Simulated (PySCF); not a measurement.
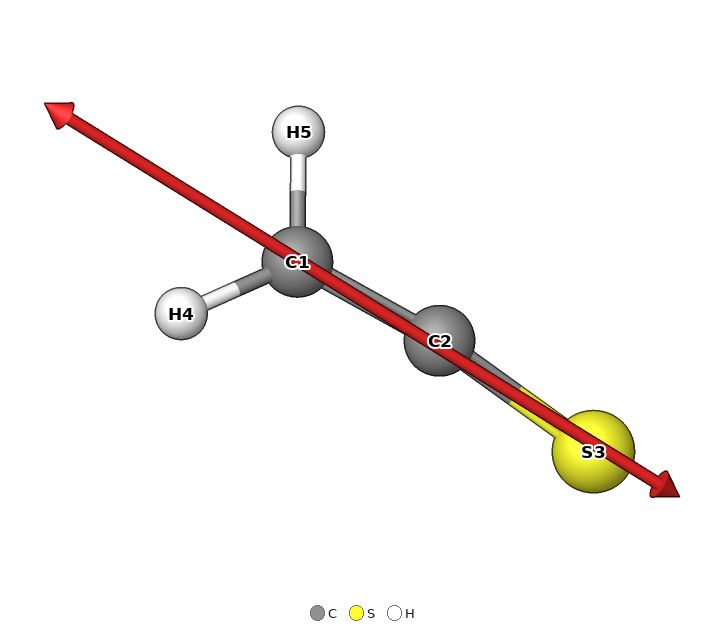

The double arrow shows the direction of the transition dipole to excited singlet state 2 (its length means nothing). Geometry: a frame of a GFN2-xTB molecular-dynamics simulation, not a minimum. Level of theory: TDDFT PBE0/def2-SVPD, vertical, gas phase, core orbitals frozen in the response (PySCF 2.14.0).

How is the transition polarised?

Nearly parallel to the C2–S3 bond.

Give its energy, strength and character.

5.49 eV (226 nm), oscillator strength 0.024, mainly HOMO → LUMO+1 (weight 0.62); transition dipole 1.07 D.

Time and hardware: the TDDFT PBE0/def2-SVPD run behind this (5 atoms in its input) took 1.4 s of wall time on one thread of Intel Xeon 6975P-C, with a peak memory of 0.35 GiB. The host was shared with other jobs, which can slow a run.
